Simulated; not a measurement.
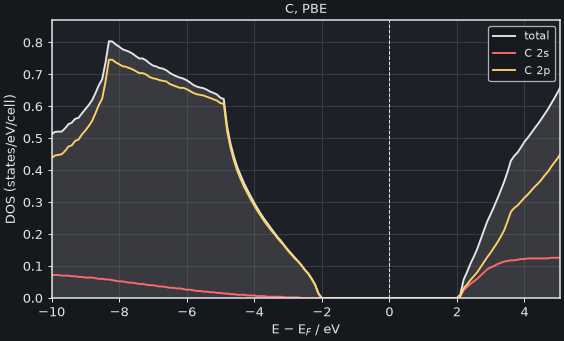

Density of states. Energies are counted from the Fermi level. The partial curves are projected on Löwdin-orthogonalised atomic shells.

Structure: C, space group Fd-3m, 2 atoms in the cell, diamond type; a = 2.53 Å, b = 2.53 Å, c = 2.53 Å, α = 60.00°, β = 60.00°, γ = 60.00°.

Method: DFT PBE, scalar-relativistic, plane waves, PAW, no spin polarisation, 20×20×20 k mesh, 600 eV cutoff.

### Is there a gap at the Fermi level, and how wide?

There is a gap; over the k points computed it is 4.13 eV.

### Which states form the band edges?

By projected weight, the top eV of the valence band is C 2p almost alone; the bottom eV of the conduction band is C 2p (60 %) and C 2s (40 %).

The PBE single point behind this (2 atoms in its input) took 11 s of wall time on 2 threads (processor not recorded). The program was a development build.
